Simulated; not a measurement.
**Run report: IrC₃, geometry relaxation**

The run: geometry relaxation of IrC₃ (Pm-3n, 8 atoms in the cell). Method and program: DFT, PBE, plane waves, PAW, Ueff = 6 eV on Ir d, no spin polarisation.

The structure was made by swapping elements on the sites of another compound; it need not be a known phase.

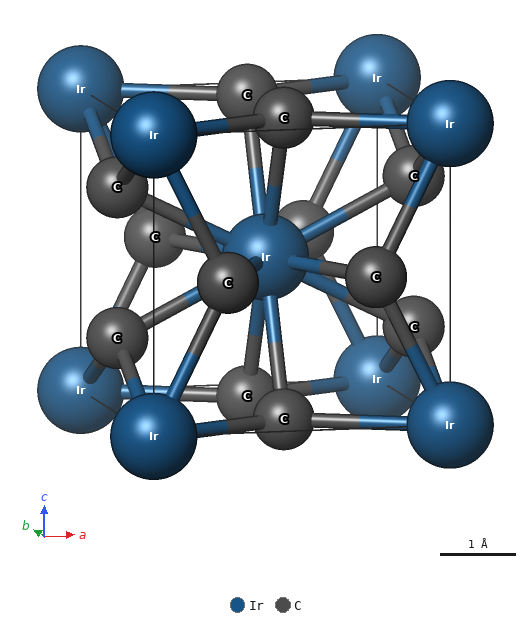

Figure 1. The starting structure (ball-and-stick view of the cell of the calculation, seen slightly off an axis).

Key numbers

```json
{"quantity": "outcome", "value": "converged"}
{"quantity": "space group (tolerance 0.01 Å)", "value": "Pm-3n (223)"}
{"quantity": "electrons treated", "value": "58"}
{"quantity": "free energy", "value": "−25355.3326 eV"}
{"quantity": "Fermi energy", "value": "17.760 eV"}
{"quantity": "gap on the k-point mesh", "value": "none (metallic)"}
{"quantity": "pressure", "value": "0.01 GPa"}
{"quantity": "final volume", "value": "68.98 Å³"}
{"quantity": "largest force (length of the vector) at the end", "value": "under 0.001 eV/Å"}
{"quantity": "final cell", "value": "a = 4.101 Å, b = 4.101 Å, c = 4.101 Å, α = 90.00°, β = 90.00°, γ = 90.00°"}
{"quantity": "hardware", "value": "1 thread of Intel Xeon (Granite Rapids), 192 GiB of memory available, shared host"}
{"quantity": "wall time", "value": "28 s"}
{"quantity": "peak memory", "value": "0.65 GiB"}
```

Notes

Settings chosen away from the usual ones: hamiltonian.hubbard set to {"sites": [{"species": "Ir", "l": "d", "u_eff": 6.0}], "double_counting": "amf"}; kpoints.mp_grid.grid set to [12, 12, 12] (from [10, 10, 10]). Spin–orbit coupling is left out, which matters for Ir.

The input
```yaml
crystal:
  lattice:
    - [4.1006134979, 0.0, 0.0]
    - [0.0, 4.1006134979, 0.0]
    - [0.0, 0.0, 4.1006134979]
  atoms:
    - { symbol: Ir, position: [0.0, 0.0, 0.0] }
    - { symbol: Ir, position: [0.5, 0.5, 0.5] }
    - { symbol: C, position: [0.0, 0.5, 0.25] }
    - { symbol: C, position: [0.0, 0.5, 0.75] }
    - { symbol: C, position: [0.25, 0.0, 0.5] }
    - { symbol: C, position: [0.75, 0.0, 0.5] }
    - { symbol: C, position: [0.5, 0.75, 0.0] }
    - { symbol: C, position: [0.5, 0.25, 0.0] }
basis:
  ecutwfc: 420
kpoints:
  mp_grid: { grid: [12, 12, 12] }
hamiltonian:
  xc: pbe
  hubbard: { sites: [{ species: Ir, l: d, u_eff: 6.0 }], double_counting: amf }
scf:
  occupations: { method: gaussian, width: 0.1 }
output:
  forces: true
  eigenvalues: true
  stress: true
relax:
  adjacent_minimum: "off"
  f_tol: 0.01
  max_steps: 80
  cell: { stress_tol: 0.05 }
```

Launched with:
```bash
dft run input.yaml --threads 1 --pin off --max-ram 2560MiB --backend cpu --events-out ev --progress --plain --runs-dir out
```

What the program printed
```
Ir: projections on atomic orbitals take those of the free atom [Kr 4d10 4f14] 5s2 5p6 5d7 6s2, of charge +0.00 (hamiltonian.pseudopotentials.projection_atoms); the dataset's partial waves leave at most 8.4e-5 of an orbital's norm unspanned inside its sphere
C: projections on atomic orbitals take those of the free atom [He] 2s2 2p2, of charge +0.00 (hamiltonian.pseudopotentials.projection_atoms); the dataset's partial waves leave at most 3.7e-9 of an orbital's norm unspanned inside its sphere
Engine: dft, x86_64-unknown-linux-gnu
Pseudopotentials: kind: paw
Pseudopotential: Ir, paw, valence charge 17, recommended cutoff 420 eV (normal), Ir.paw
Pseudopotential: C, paw, valence charge 4, recommended cutoff 420 eV (normal), C.paw
Functional definition: PBE
  parameter kappa = 0.804
  parameter beta = 0.06672455060314922
  exchange = pbe_x(kappa = kappa, mu = beta*pi^2/3)
  correlation = pbe_c(beta = beta)
Crystal: 8 atoms, lattice volume = 68.952 Å³
Basis set: ecut = 420 eV, 1357 PW (Γ), exchange–correlation on 60×60×60 points (8 copies of the dense FFT grid, shifted against one another)
Bands: 37, of which v1, the nominal top of the filled ones, is band 29 counted from 1 (28 counted from 0)
Symmetry: 48 space group operations
Space group: Pm-3n (ITA 223), of the structure as read, at distance tolerance 4.1e-5 Å
k-points: 84 of 1728
Non-local potential: Ir, projectors of the file, l = 0: 3, l = 1: 2, l = 2: 2, l = 3: 1
Non-local potential: C, projectors of the file, l = 0: 2, l = 1: 2, l = 2: 1
PAW form: soft (Blöchl's): semilocal exchange-correlation on the pseudo side does not see the compensation charge
PAW one-centre angular grid: Ir, 590 points (default); XC on 64 Gauss nodes
PAW one-centre angular grid: C, 110 points (default); XC on 64 Gauss nodes
Initial density: superposition of atomic densities (chi_scale 0.1, normalization cell, long waves of neutral atoms under a Hubbard term (reshape's long-wave potential 0.00 eV rms, cloud 2.17 Å wide))
Initial wavefunctions: pseudopotential atomic-orbital guess
Functional: x = pbe(κ = 0.804, μ = 0.2195149727645171), c = pbe(β = 0.06672455060314922)
SCF iter   1: F=—  HF=-25355.379965 eV  |F-HF|=—  |Δ(HF+E_count)|=         —  Δρ=6.84e-2  dr2=3.47e0  ethr=3.10e-3  ⟨swp⟩=5.0  Hψ=10262  notcnv=0
preconditioner: auto → Kerker (q_TF=auto, 2.651 Å⁻¹)  [metal: Δε(μ)=0.010 eV  Ē_g=8.629 eV  σ=0.100 eV  W_gap=0.05  n_scr=18 (ndim 8)  ℏωp=29.0 eV  f_vac=0.000  D(μ)=1.53/eV (n_scr^D=6)]
SCF iter   2: F=—  HF=-25355.181204 eV  |F-HF|=—  |Δ(HF+E_count)|=   1.99e-1  Δρ=2.65e-2  dr2=2.04e-1  ethr=3.10e-3  ⟨swp⟩=2.8  Hψ=6050  notcnv=0  defer=197
SCF iter   3: F=—  HF=-25355.257473 eV  |F-HF|=—  |Δ(HF+E_count)|=   7.63e-2  Δρ=1.73e-2  dr2=6.62e-2  ethr=3.52e-4  ⟨swp⟩=1.8  Hψ=3585  notcnv=0  defer=197
SCF iter   4: F=—  HF=-25355.325748 eV  |F-HF|=—  |Δ(HF+E_count)|=   6.83e-2  Δρ=5.99e-3  dr2=1.12e-2  ethr=1.14e-4  ⟨swp⟩=1.9  Hψ=4038  notcnv=0  defer=197
SCF iter   5: F=—  HF=-25355.332513 eV  |F-HF|=—  |Δ(HF+E_count)|=   6.76e-3  Δρ=8.68e-4  dr2=2.59e-4  ethr=1.94e-5  ⟨swp⟩=1.3  Hψ=3898  notcnv=0  defer=192
SCF iter   6: F=—  HF=-25355.332624 eV  |F-HF|=—  |Δ(HF+E_count)|=   1.11e-4  Δρ=7.55e-5  dr2=2.10e-6  ethr=4.46e-7  ⟨swp⟩=2.0  Hψ=4179  notcnv=0  defer=192
SCF iter   7: F=—  HF=-25355.332626 eV  |F-HF|=—  |Δ(HF+E_count)|=   1.80e-6  Δρ=1.07e-5  dr2=5.61e-8  ethr=1.72e-10  ⟨swp⟩=7.4  Hψ=14727  notcnv=0
SCF iter   8: F=-25355.332626 eV  HF=-25355.332626 eV  |F-HF|=4.58e-10  |Δ(HF+E_count)|=   1.26e-8  Δρ=1.37e-6  dr2=1.04e-9  ethr=9.68e-11  ⟨swp⟩=2.0  Hψ=8846  notcnv=0
SCF 1 converged in 8 iterations: F = -25355.332626 eV  dr2 = 1.04e-9
  greatest PAW one-centre occupation: 1.000 electrons in one spin orbital (limit 2), on the Ir atom at site 1 (counted from 0), in its partial waves of l = 0
relax step   1: F+E_penalty+E_count = -25355.33262594 eV  Δ(F+E_penalty+E_count) = +0.000e0 eV  max|allowed force component| = 1.162e-16 eV/Å  Δτ_max = 0.0000 Å  P = +0.119 GPa  Ω = 68.952 Å³  (8 SCF iters, dr2 threshold 1.00e-7 eV, accepted)
Crystal: 8 atoms, lattice volume = 68.982 Å³
Initial density: handed on by an earlier stage of this run
Initial wavefunctions: those handed on with the density
iter 1 solved again at ethr=2.50e-8 eV; its pass at ethr=3.10e-3 eV (dr2=1.45e-5 eV) is discarded
SCF iter   1: F=—  HF=-25355.332572 eV  |F-HF|=—  |Δ(HF+E_count)|=         —  Δρ=1.17e-4  dr2=1.37e-5  ethr=2.50e-8  ⟨swp⟩=1.3  Hψ=11994  notcnv=0
preconditioner: auto → Kerker (q_TF=auto, 2.651 Å⁻¹)  [metal: Δε(μ)=0.066 eV  Ē_g=8.698 eV  σ=0.100 eV  W_gap=0.34  n_scr=18 (ndim 8)  ℏωp=29.0 eV  f_vac=0.000  D(μ)=1.06/eV (n_scr^D=6)]
SCF iter   2: F=—  HF=-25355.332570 eV  |F-HF|=—  |Δ(HF+E_count)|=   2.20e-6  Δρ=2.78e-5  dr2=4.52e-7  ethr=2.37e-8  ⟨swp⟩=2.1  Hψ=4123  notcnv=0
SCF iter   3: F=—  HF=-25355.332570 eV  |F-HF|=—  |Δ(HF+E_count)|=   2.23e-8  Δρ=1.47e-5  dr2=8.25e-8  ethr=6.15e-11  ⟨swp⟩=4.0  Hψ=9919  notcnv=0
SCF iter   4: F=-25355.332570 eV  HF=-25355.332570 eV  |F-HF|=6.26e-10  |Δ(HF+E_count)|=   1.56e-8  Δρ=2.39e-6  dr2=1.81e-9  ethr=6.15e-11  ⟨swp⟩=4.0  Hψ=9475  notcnv=0
SCF 2 converged in 4 iterations: F = -25355.332570 eV  dr2 = 1.81e-9
relax step   2: F+E_penalty+E_count = -25355.33256985 eV  Δ(F+E_penalty+E_count) = +5.609e-5 eV  max|allowed force component| = 1.712e-16 eV/Å  Δτ_max = 0.0000 Å  P = +0.005 GPa  Ω = 68.982 Å³  energy of the carried Pulay correction = -6.771e-5 eV  (4 SCF iters, dr2 threshold 3.57e-8 eV, accepted)
Initial wavefunctions: pseudopotential atomic-orbital guess (no wavefunctions were taken with the density)
iter 1 solved again at ethr=6.25e-8 eV; its pass at ethr=3.10e-3 eV (dr2=3.62e-5 eV) is discarded
SCF iter   1: F=—  HF=-25355.332627 eV  |F-HF|=—  |Δ(HF+E_count)|=         —  Δρ=3.04e-6  dr2=2.97e-9  ethr=6.25e-8  ⟨swp⟩=3.0  Hψ=18715  notcnv=0
eigensolver tolerance schedule: the retry pair's looser diagonalisation over-reported the residual by 12211.89 of it (diagonalisation noise at 0.33 of the residual, at the tolerance the schedule requests for it); recorded, not acted on — ethr = c·dr2/N_el stays at c = 1.0e-1
preconditioner: auto → Kerker (q_TF=auto, 2.651 Å⁻¹)  [metal: Δε(μ)=0.065 eV  Ē_g=8.697 eV  σ=0.100 eV  W_gap=0.34  n_scr=18 (ndim 8)  ℏωp=29.0 eV  f_vac=0.000  D(μ)=1.06/eV (n_scr^D=6)]
SCF iter   2: F=—  HF=-25355.332627 eV  |F-HF|=—  |Δ(HF+E_count)|=   6.30e-7  Δρ=1.89e-6  dr2=8.98e-10  ethr=5.11e-12  ⟨swp⟩=3.1  Hψ=6538  notcnv=0
SCF iter   3: F=—  HF=-25355.332627 eV  |F-HF|=—  |Δ(HF+E_count)|=  4.37e-10  Δρ=8.92e-7  dr2=3.00e-10  ethr=1.55e-12  ⟨swp⟩=1.7  Hψ=3504  notcnv=0
SCF iter   4: F=-25355.332627 eV  HF=-25355.332627 eV  |F-HF|=7.28e-12  |Δ(HF+E_count)|=  8.73e-11  Δρ=1.79e-7  dr2=2.84e-11  ethr=1.00e-12  ⟨swp⟩=3.1  Hψ=10096  notcnv=0
SCF 3 converged in 4 iterations: F = -25355.332627 eV  dr2 = 2.84e-11
relax step   3: F+E_penalty+E_count = -25355.33262726 eV  Δ(F+E_penalty+E_count) = -5.742e-5 eV  max|allowed force component| = 3.582e-16 eV/Å  Δτ_max = 0.0000 Å  P = +0.006 GPa  Ω = 68.982 Å³  stress off target by 6.03e-3 GPa  SCF on the basis re-selected at this cell (its energy is not comparable with the rows above)  (4 SCF iters)
```

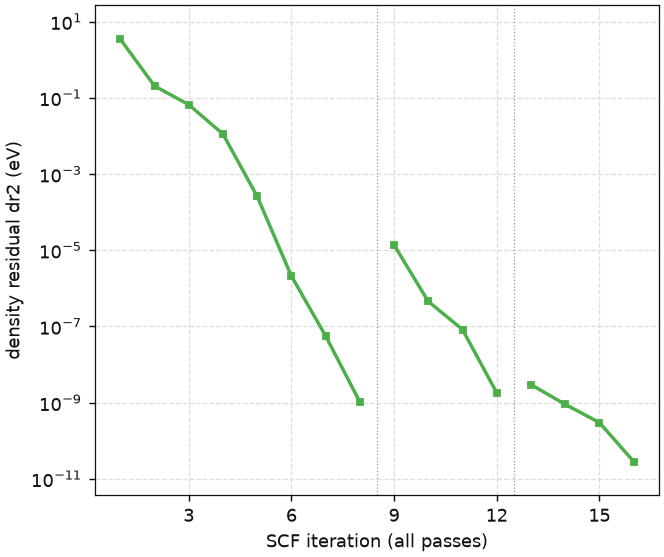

Figure 2. Convergence of the self-consistent field: density residual dr2 against the SCF iteration. The dotted lines part the SCF passes of the relaxation: geometry steps, rejected trials and re-solves on a re-selected basis. The passes take 8, 4 and 4 iterations.

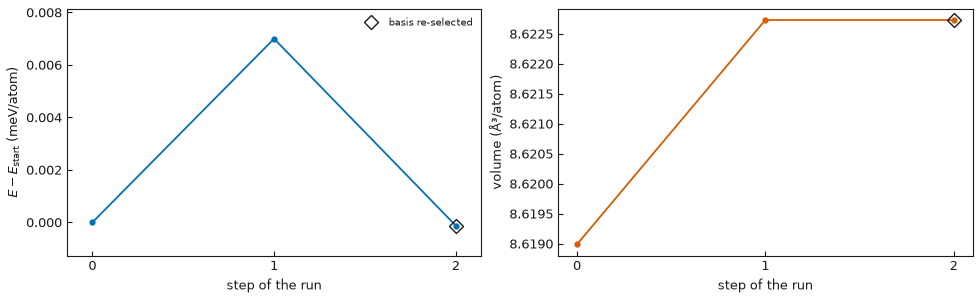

Figure 3. Progress of the relaxation, step by step (the first geometry is step 0 here and step 1 in the log). The atoms keep their places (all moves are under 0.005 Å). The cell stays as it was. The space group stays Pm-3n (No. 223). After 1 geometry step the energy has risen by next to nothing (0.0 meV per atom). All forces vanish by symmetry, so only the cell relaxes. The pressure goes from 0.12 to 0.01 GPa. A last SCF at the same geometry on a re-selected plane-wave basis shifts the energy by next to nothing (0.0 meV per atom).

```
basis re-selected at this cell: Δ(F+E_penalty+E_count) = -5.742e-5 eV, ΔP = +0.001 GPa vs the last step (what re-selecting the basis moved, of the pressure what is left beyond the Pulay correction that the steps carried, after the strain that the cell walked since its last selection, with what the two solves' SCF thresholds leave and, on support functions, any second-order correction that the steps lacked; it is no measure of the basis error at this ecutwfc). This SCF's stress stands 6.03e-3 GPa from its target on what of the cell is left free (relax.cell.stress_tol is 5.00e-2 GPa) and its largest allowed force component is 3.58e-16 eV/Å (relax.f_tol is 1.00e-2 eV/Å): within both
SCF converged after 4 iterations
Free energy (F): -25355.332627 eV
Harris-Foulkes:  -25355.332627 eV  (|F-HF|=7.28e-12)
Internal energy: -25355.327326 eV  (E = F + TS)
E sigma→0 (E₀):  -25355.329977 eV
Entropy (-TS):   -0.005301 eV (-0.663 meV/atom)
Fermi energy:    17.759599 eV
--- Per-component energies (eV) ---
  E_band       = -241.431106
  E_kinetic    = 1728.125962
  E_local      = -3133.415189  (includes V_loc(G=0)·N_el)
  E_nonlocal   = 312.043531
  E_hartree    = 1144.745989
  E_xc         = -816.411796
  E_vxc        = -947.313692  (∫ρ·V_xc dr)
  E_hubbard    = -0.563823  (on-site DFT+U / exact-exchange correction)
  E_vhub       = -1.127645  (the Hubbard potential's part of the band-sum identity)
  E_paw        = -19031.096375  (= ΣΔE_a)
  E_vpaw       = -489.236465  (= ΣTr[D̂ρ^β])
  E_aug_tail   = 0.000100  (compensation charges beyond the density's cutoff)
  E_ewald      = -5558.755724
  E_smearing   = -0.005301  (= −TS)
  E_closure    = 0.000000  (closes the sum)
  Σ components = -25355.332627   (vs F -25355.332627, Δ=0.00e0)
DFT+U double counting: amf (around mean field; hamiltonian.hubbard.double_counting)
--- Forces (eV/Å), atoms counted from 1 ---
  atom   1  Ir    -0.00000000    -0.00000000     0.00000000
  atom   2  Ir     0.00000000     0.00000000     0.00000000
  atom   3  C     -0.00000000    -0.00000000     0.00000000
  atom   4  C     -0.00000000     0.00000000    -0.00000000
  atom   5  C     -0.00000000     0.00000000     0.00000000
  atom   6  C      0.00000000    -0.00000000    -0.00000000
  atom   7  C     -0.00000000     0.00000000     0.00000000
  atom   8  C      0.00000000    -0.00000000    -0.00000000
  max |Σ_I F_I| component: 1.85e-17 eV/Å
--- Stress (GPa, compression-positive) ---
        0.006027      -0.000000       0.000000
       -0.000000       0.006027      -0.000000
        0.000000      -0.000000       0.006027
  P = ⅓ Tr σ = 0.0060 GPa (0.060 kbar)
--- Band table (eV; the first three rows and the last of 84) ---
  k-point 0: bands = ["-76.4574", "-76.4560", "-33.3022", "-33.3022", "-33.3022", "-33.2773", "-33.2773", "-33.2773", "0.2108", "4.8427", "4.8427", "8.8571", "8.8571", "8.8571", "10.1037", "10.1037", "10.4372", "10.4372", "10.4372", "11.2219", "12.9308", "12.9308", "12.9308", "13.3469", "13.3469", "13.3469", "17.6218", "17.6218", "17.6218", "18.1233", "18.1233", "18.6561", "18.6561", "21.8234", "21.8234", "21.8234", "21.9039"]
  k-point 1: bands = ["-76.4574", "-76.4560", "-33.3020", "-33.3018", "-33.3018", "-33.2779", "-33.2777", "-33.2777", "0.2708", "4.7616", "4.8877", "8.6748", "8.8226", "8.8226", "9.9117", "10.1640", "10.3315", "10.3315", "10.4725", "11.5030", "12.8791", "13.0302", "13.0302", "13.5403", "13.5403", "13.6131", "16.6984", "17.5734", "17.5734", "18.1517", "18.4344", "18.6317", "19.0689", "21.6493", "21.6493", "21.8019", "21.8208"]
  k-point 2: bands = ["-76.4573", "-76.4561", "-33.3015", "-33.3005", "-33.3005", "-33.2799", "-33.2789", "-33.2789", "0.4494", "4.5004", "5.0226", "8.3625", "8.7343", "8.7343", "9.4784", "10.0850", "10.0850", "10.3410", "10.5770", "12.1243", "12.7296", "13.3214", "13.3214", "14.0352", "14.0352", "14.2201", "15.4543", "17.4192", "17.4192", "18.2584", "18.4096", "18.6006", "19.7572", "21.1563", "21.1563", "21.6420", "21.6420"]
  k-point 83: bands = ["-76.4566", "-76.4566", "-33.2935", "-33.2935", "-33.2935", "-33.2935", "-33.2935", "-33.2935", "5.0708", "5.0708", "5.0708", "5.0708", "5.0708", "5.0708", "9.1196", "9.1196", "12.7433", "12.7433", "12.7433", "12.7433", "13.7769", "13.7769", "13.7769", "13.7769", "13.7769", "13.7769", "17.2803", "17.2803", "17.2803", "17.2803", "17.2803", "17.2803", "20.4774", "20.4774", "20.4774", "20.4774", "20.4774"]
Occupation matrices written to [file]
--- Relaxed structure (2 steps of the walk, 2 accepted, 1 SCFs on fresh bases) ---
  F+E_penalty+E_count = -25355.33262726 eV   max|allowed force component| = 3.582e-16 eV/Å   (the final SCF, on the basis selected at the relaxed cell)
  cell:  # Å, volume = 68.9818 Å³
    - [4.101205785147285, 4.513898307157584e-36, -7.021619588911796e-36]
    - [4.513898307157584e-36, 4.101205785147285, 0.0]
    - [-7.021619588911796e-36, 0.0, 4.101205785147285]
  atoms:
    - { symbol: Ir, position: [-1.5900243551117422e-36, 1.2475575709338287e-35, -3.180048710223485e-36] }
    - { symbol: Ir, position: [0.5, 0.5, 0.5] }
    - { symbol: C, position: [-9.417836564892628e-36, 0.5, 0.25] }
    - { symbol: C, position: [2.1893412274230915e-35, 0.5, 0.75] }
    - { symbol: C, position: [0.25, 1.638948181422873e-35, 0.5] }
    - { symbol: C, position: [0.75, -7.363035859825146e-35, 0.5] }
    - { symbol: C, position: [0.5, 0.75, -3.180048710223485e-36] }
    - { symbol: C, position: [0.5, 0.25, -1.1007860920004373e-35] }
```

Trajectory as extended XYZ (Å, eV, eV/Å), 3 frames, from step=1 to step=3
```
8
Lattice="4.1006 0.0000 0.0000 0.0000 4.1006 0.0000 0.0000 0.0000 4.1006" Properties=species:S:1:pos:R:3:forces:R:3 step=1 energy=-25355.33263 pressure_GPa=0.12
Ir    0.0000    0.0000    0.0000    0.0000   0.0000   0.0000
Ir    2.0503    2.0503    2.0503    0.0000   0.0000   0.0000
C     0.0000    2.0503    1.0252    0.0000   0.0000   0.0000
C     0.0000    2.0503    3.0755    0.0000   0.0000   0.0000
C     1.0252    0.0000    2.0503    0.0000   0.0000   0.0000
C     3.0755    0.0000    2.0503    0.0000   0.0000   0.0000
C     2.0503    3.0755    0.0000    0.0000   0.0000   0.0000
C     2.0503    1.0252    0.0000    0.0000   0.0000   0.0000
8
Lattice="4.1012 0.0000 0.0000 0.0000 4.1012 0.0000 0.0000 0.0000 4.1012" Properties=species:S:1:pos:R:3:forces:R:3 step=2 energy=-25355.33257 pressure_GPa=0.01
Ir    0.0000    0.0000    0.0000    0.0000   0.0000   0.0000
Ir    2.0506    2.0506    2.0506    0.0000   0.0000   0.0000
C     0.0000    2.0506    1.0253    0.0000   0.0000   0.0000
C     0.0000    2.0506    3.0759    0.0000   0.0000   0.0000
C     1.0253    0.0000    2.0506    0.0000   0.0000   0.0000
C     3.0759    0.0000    2.0506    0.0000   0.0000   0.0000
C     2.0506    3.0759    0.0000    0.0000   0.0000   0.0000
C     2.0506    1.0253    0.0000    0.0000   0.0000   0.0000
8
Lattice="4.1012 0.0000 0.0000 0.0000 4.1012 0.0000 0.0000 0.0000 4.1012" Properties=species:S:1:pos:R:3:forces:R:3 step=3 energy=-25355.33263 pressure_GPa=0.01
Ir    0.0000    0.0000    0.0000    0.0000   0.0000   0.0000
Ir    2.0506    2.0506    2.0506    0.0000   0.0000   0.0000
C     0.0000    2.0506    1.0253    0.0000   0.0000   0.0000
C     0.0000    2.0506    3.0759    0.0000   0.0000   0.0000
C     1.0253    0.0000    2.0506    0.0000   0.0000   0.0000
C     3.0759    0.0000    2.0506    0.0000   0.0000   0.0000
C     2.0506    3.0759    0.0000    0.0000   0.0000   0.0000
C     2.0506    1.0253    0.0000    0.0000   0.0000   0.0000
```

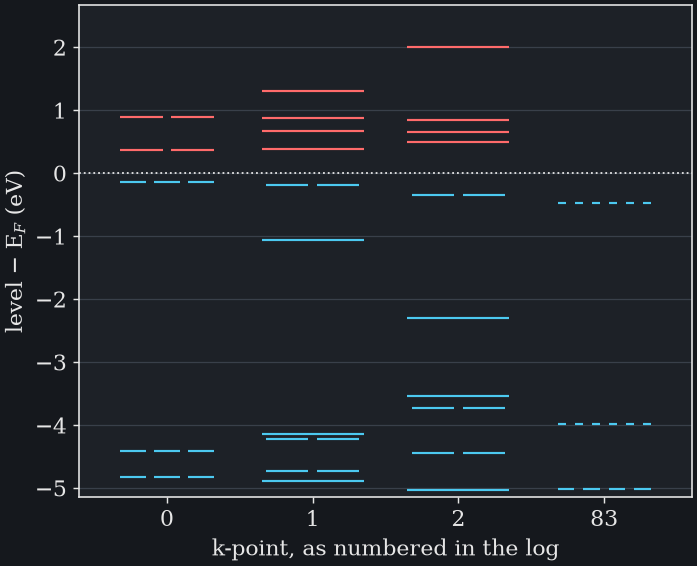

Figure 4. Kohn–Sham levels near the Fermi level (dotted) at the few k-points that the log prints; levels within 0.02 eV of each other stand side by side. The system is metallic on the full mesh.
